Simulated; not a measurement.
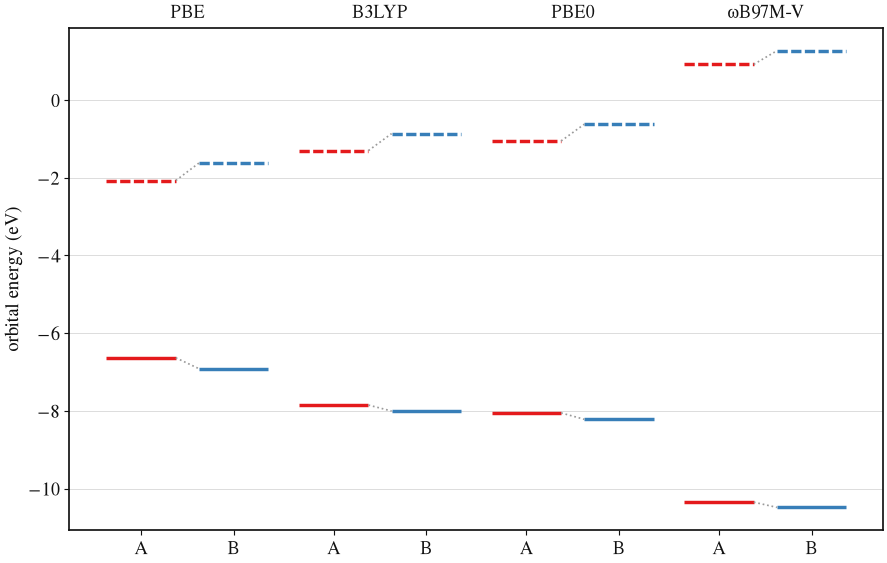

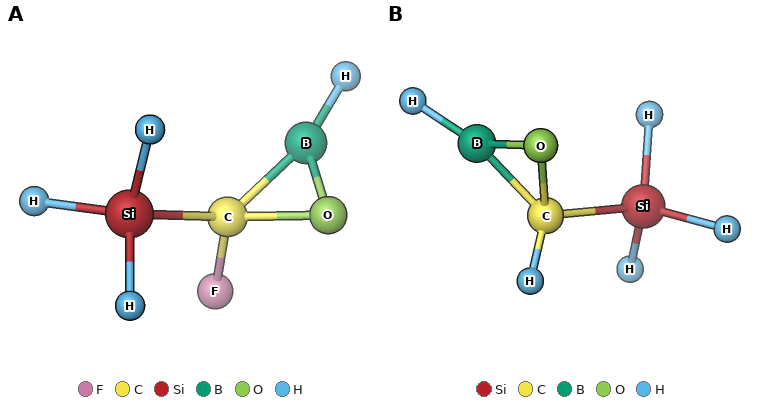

One change: A, CH₄BFOSi (SMILES F[C@]1([SiH3])BO1), becomes B, CH₅BOSi (SMILES [SiH3][C@@H]1BO1). F on C is replaced by H. HOMO (solid) and LUMO (dashed) computed in def2-TZVPP at PBE0-D4/def2-TZVP geometries, both minima by their frequencies, gas phase. Empty levels above zero depend strongly on the basis.

What does the change do to HOMO and LUMO?

Answer. PBE: the HOMO falls by 0.28 eV, the LUMO rises by 0.45 eV, and the separation goes from 4.56 to 5.29 eV. B3LYP: the HOMO falls by 0.15 eV, the LUMO rises by 0.44 eV, and the separation goes from 6.55 to 7.14 eV. PBE0: the HOMO falls by 0.16 eV, the LUMO rises by 0.43 eV, and the separation goes from 7.00 to 7.60 eV. ωB97M-V: the HOMO falls by 0.13 eV, the LUMO rises by 0.35 eV, and the separation goes from 11.27 to 11.76 eV.

Do the functionals agree on the effect?

Answer. They agree on the direction for both levels; the HOMO shift lies between −0.28 and −0.13 eV and the LUMO shift between 0.35 and 0.45 eV, while the separations themselves differ by up to 6.7 eV between functionals.
